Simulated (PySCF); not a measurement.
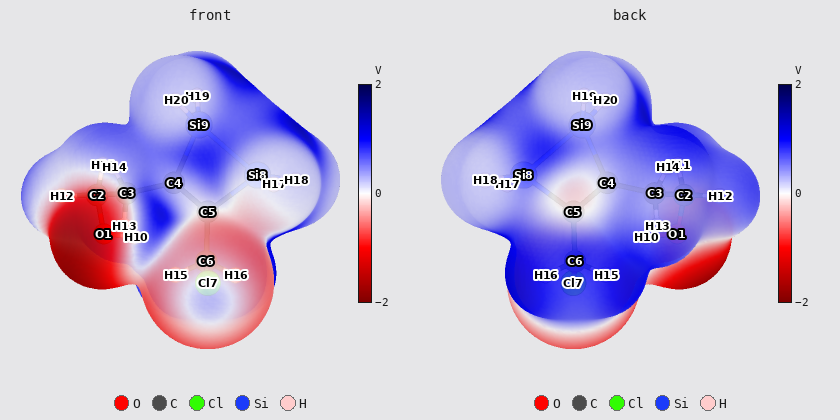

The picture shows: C$_{5}$H$_{11}$ClOSi$_{2}$ (SMILES OCCC1=C(CCl)[SiH2][SiH2]1). The electrostatic potential painted on the density surface at 0.002 e/bohr³, seen from the front and from behind; the colour scale runs from red (negative) to blue (positive).

Geometry: GFN2-xTB.

These are results of PySCF, PBE0/pcSseg-1, SCF density, gas phase, non-relativistic, not measurements.

Input

```
{"job": {"kind": "nmr", "xc": "PBE0", "basis": "pcSseg-1"}, "charge": 0, "multiplicity": 1}
O      2.302674     1.217376     0.150035
C      2.277353    -0.053092    -0.441300
C      1.009760    -0.301751    -1.276763
C     -0.156602    -0.528774    -0.374927
C     -1.053114     0.374426     0.071810
C     -1.096848     1.823918    -0.238155
Cl    -0.576037     2.745438     1.226293
Si    -2.201742    -0.591113     1.252561
Si    -0.654842    -2.161727     0.484448
H      1.490523     1.350256     0.657300
H      2.363259    -0.841808     0.322504
H      3.160557    -0.093704    -1.084045
H      0.858856     0.555608    -1.937838
H      1.172532    -1.188668    -1.892357
H     -0.422669     2.126851    -1.040340
H     -2.112020     2.159654    -0.451617
H     -2.191188    -0.083307     2.627198
H     -3.599809    -0.573190     0.802441
H     -0.978643    -3.217684    -0.482763
H      0.402853    -2.708029     1.344305
```

Run with:

```sh
OMP_NUM_THREADS=1 python probes_run.py task.json out
```

Describe the electrostatic potential map.

Answer. The most negative region (about −1.8 V) lies over O1, the most positive (about +1.3 V) over Si8 and Si9. Cl7 shows a σ-hole: about +0.2 V at the tip opposite its bond, against about −0.3 V on its flanks. O1 is a likely acceptor of a hydrogen bond.

How polar is the molecule by this calculation?

Answer. Its dipole moment is 2.98 D.

The PBE0/pcSseg-1 NMR shielding run behind this (20 atoms in its input) took 1.9 min on one thread of Arm Neoverse N1, with a peak memory of 1.1 GiB. The host was shared, so the time is rough.
